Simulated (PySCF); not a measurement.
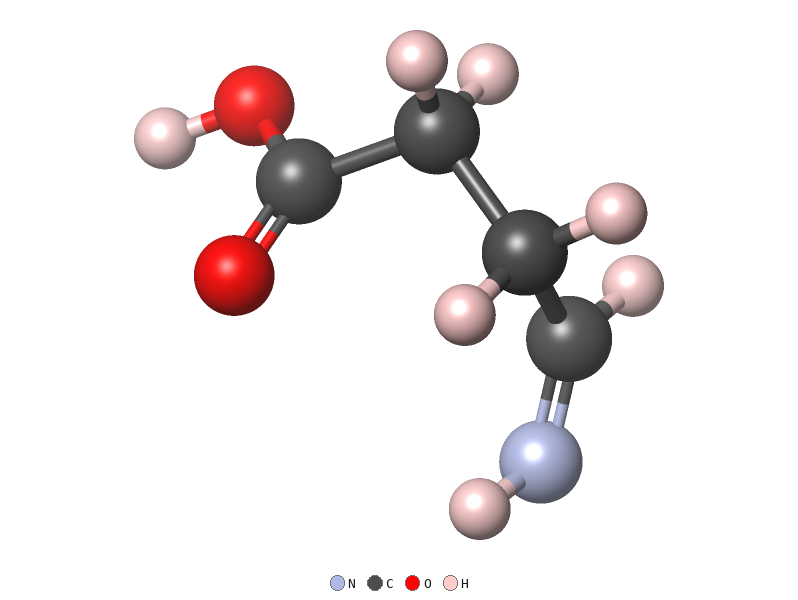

A ball-and-stick model of a molecule. Double and triple bonds are drawn as two and three sticks.

The geometry was computed by an optimisation with GFN2-xTB. No frequency run is at hand to confirm it as a minimum.

Identify the structure.

It has 14 atoms: 4 carbon, 7 hydrogen, 1 nitrogen and 2 oxygen (C4H7NO2). Its SMILES string is `[H]/N=C\CCC(=O)O`. It has no ring. Among its groups: carboxylic acid, imine. This geometry has C1 symmetry. Coordination: 1 N bent; 2 C trigonal planar; 2 C tetrahedral; 1 O bent.

More results for the same structure follow; atom numbers are the same in all pictures, views and colours differ.

Electronic properties

No frequency run is at hand to confirm it as a minimum. Method: B3LYP/pcJ-1, gas phase (PySCF 2.14.0).

**Estimate the HOMO–LUMO gap.**

6.62 eV.

**What is the HOMO energy (Kohn–Sham orbital)?**

−7.05 eV.

**Give the dipole moment at this level.**

2.89 D.

Quadrupole coupling

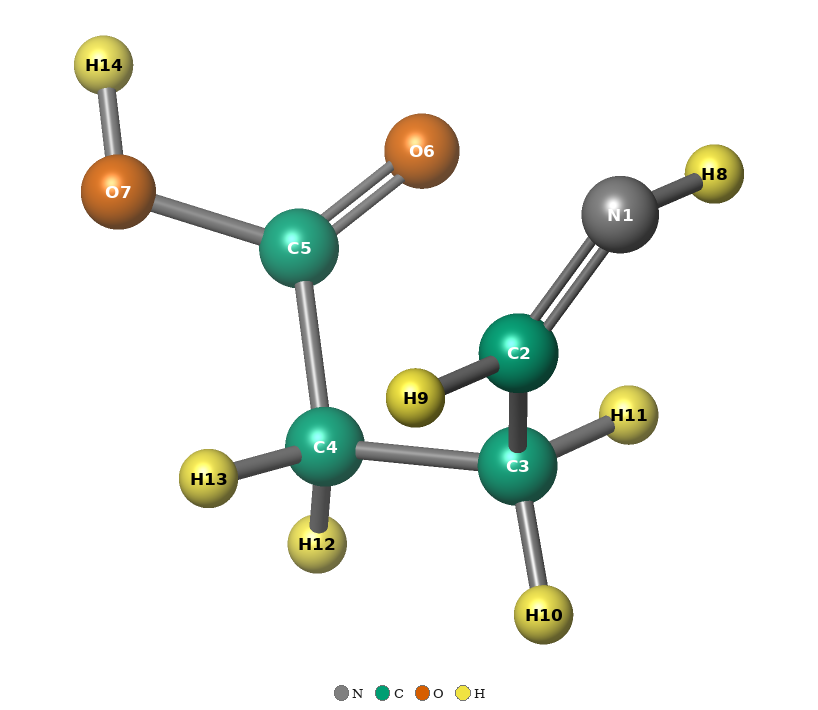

No frequency run is at hand to confirm it as a minimum. Electric field gradients from the ground-state density, B3LYP/pcJ-1 (PySCF 2.14.0), non-relativistic apart from any core potentials.

Give the largest field-gradient component, the quadrupole coupling constant and the asymmetry for 14N at N1 (Q = 20.44 mb), 17O at O6 (Q = −25.6 mb), 17O at O7 (Q = −25.6 mb), 2H at H8 (Q = 2.86 mb), 2H at H9 (Q = 2.86 mb).

```json
{"atom": "N1", "V_zz (a.u.)": "−1.075", "e²qQ/h (MHz)": "−5.17", "η": "0.43"}
{"atom": "O6", "V_zz (a.u.)": "−1.557", "e²qQ/h (MHz)": "9.36", "η": "0.18"}
{"atom": "O7", "V_zz (a.u.)": "1.621", "e²qQ/h (MHz)": "−9.75", "η": "0.41"}
{"atom": "H8", "V_zz (a.u.)": "0.369", "e²qQ/h (MHz)": "0.248", "η": "0.03"}
{"atom": "H9", "V_zz (a.u.)": "0.298", "e²qQ/h (MHz)": "0.200", "η": "0.04"}
```

Spin–spin coupling

No frequency run is at hand to confirm it as a minimum. Properties computed with B3LYP/pcJ-1 indirect spin-spin coupling, non-relativistic, gas phase (PySCF 2.14.0). Isotopes: 13C, 1H, 15N, 17O.

Give the spin–spin coupling constants of these pairs, with the number of bonds between them: N1/H8, N1/C2, N1/H9, N1/C3, N1/H11, N1/H10, N1/C4.

| pair | bonds apart | J (Hz) |
| --- | --- | --- |
| N1, H8 | 1 | −51.4 |
| N1, C2 | 1 | −6.4 |
| N1, H9 | 2 | −15.1 |
| N1, C3 | 2 | 3.4 |
| N1, H11 | 3 | −1.3 |
| N1, H10 | 3 | −1.9 |
| N1, C4 | 3 | −1.1 |

Timing: a run of the B3LYP/pcJ-1 indirect spin-spin coupling calculation behind this (14 atoms in its input) needed 61 s of wall time on one thread of Arm Neoverse V1, with a peak memory of 0.97 GiB. The host was shared with other jobs.
